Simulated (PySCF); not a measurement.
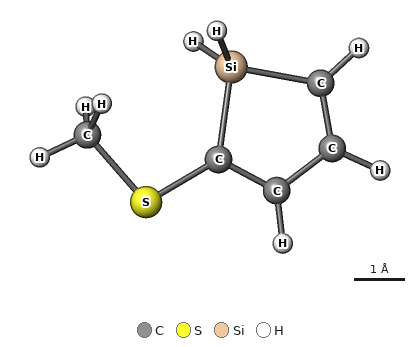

**Figure 1.** The input geometry (ball-and-stick view, seen at a tilt).

# NMR shielding calculation, with input and output: C$_{5}$H$_{8}$SSi

System: C$_{5}$H$_{8}$SSi, SMILES CSC1=CC=C[SiH2]1.
Method: GIAO wB97X-D/pcSseg-1 NMR shielding, non-relativistic, gas phase (PySCF 2.14.0).

The run did not end well. The geometry comes from this level: GFN2-xTB.

### Input file
```
{"job": {"kind": "nmr", "xc": "wB97X-D", "basis": "pcSseg-1", "pop": true, "scf": {"max_cycle": 1}}, "charge": 0, "multiplicity": 1}
C      2.682666    -0.236618    -0.596014
S      1.496798     0.629497    -1.665910
C      0.003600     0.366337    -0.812806
C     -1.169029     0.872363    -1.245537
C     -2.322018     0.559596    -0.433674
C     -2.115809    -0.197779     0.657407
Si    -0.298245    -0.629130     0.784074
H      2.399782    -1.280956    -0.507876
H      2.704841     0.236627     0.380828
H      3.652664    -0.150486    -1.075828
H     -1.270440     1.474079    -2.135918
H     -3.291759     0.938557    -0.725890
H     -2.912699    -0.482399     1.323047
H      0.027069    -2.044889     0.599821
H      0.408165    -0.046809     1.926708
```

The first line tells a small driver script what to run in PySCF; the rest is the geometry in Å.

Hardware: 1 CPU thread, shared host.

Launched with:
```bash
OMP_NUM_THREADS=1 python <driver script> task.json out
```

### The program's output
```
final grid: 122688 points
cycle   1  E = -882.8214621223  dE =  1.110e+00  |g| = 3.297e-01  |ddm| = 3.660e+00
SCF not converged, last energy = -882.8214621223
```

### Outcome

- outcome: not converged
- total energy: −882.821462 hartree
- HOMO: −6.24 eV
- LUMO: −2.60 eV
- dipole moment: 3.04 D
- wall time: 4.3 s
- peak memory: 0.8 GiB

### Diagnosis

Some settings of this run were drawn to be unusual or wrong. The run did not converge. At least one of its steps failed, so the values that rest on that step are not results.

Hardware: one thread of Arm Neoverse V1. The machine was shared with other jobs.
